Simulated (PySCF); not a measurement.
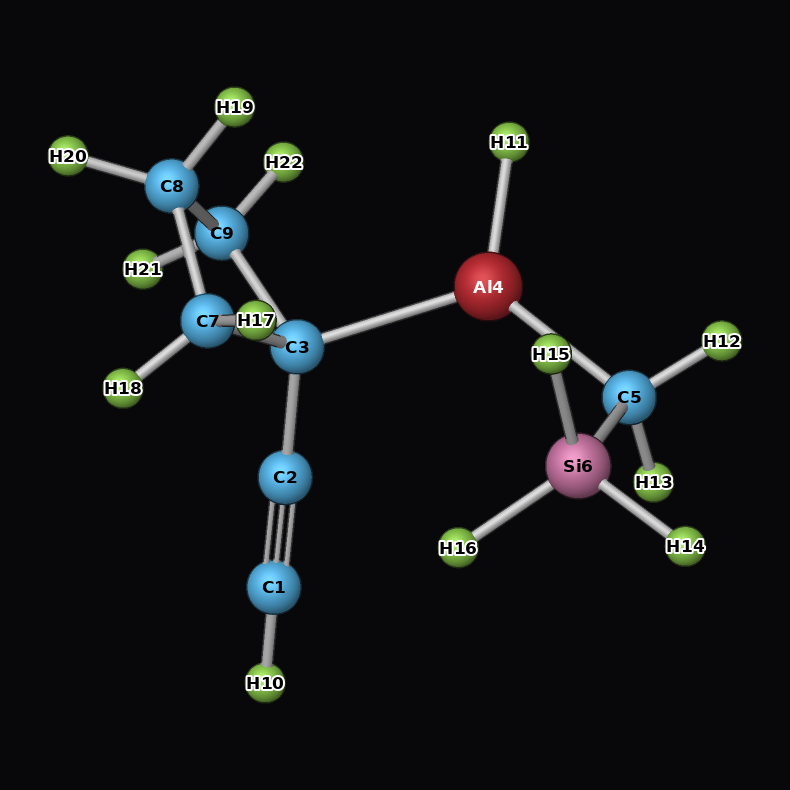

The questions are on Mulliken charges. The computed structure is the end point of a GFN2-xTB optimisation. No frequency run is at hand to confirm it as a minimum. Method: PBE0/pcSseg-1, gas phase (PySCF 2.14.0).

> Which atom carries the highest charge (most positive or least negative)?

Al4 (1.02 e).

> And the lowest?

C5 (−0.93 e).

Give the Mulliken charges atom by atom.

```tsv
atom	value (e)
C1	−0.45
C2	0.51
C3	−0.88
Al4	1.02
C5	−0.93
Si6	0.45
C7	−0.07
C8	−0.25
C9	−0.07
H10	0.03
H11	−0.21
H12	0.17
H13	0.18
H14	−0.08
H15	−0.09
H16	−0.06
H17	0.12
H18	0.12
H19	0.12
H20	0.12
H21	0.12
H22	0.14
```

Mulliken values depend strongly on the basis set and can even reverse the polarity of a bond. The geometry is semi-empirical. Around Al, Si such bond lengths and angles can be off by a tenth of an ångström or more and by several degrees, and values that hang on the shape move with them.

Time and hardware: the PBE0/pcSseg-1 NMR shielding run behind this (22 atoms in its input) took 2 min (wall time) on one thread of Arm Neoverse N1, with a peak memory of 1.1 GiB. The host was shared with other jobs.
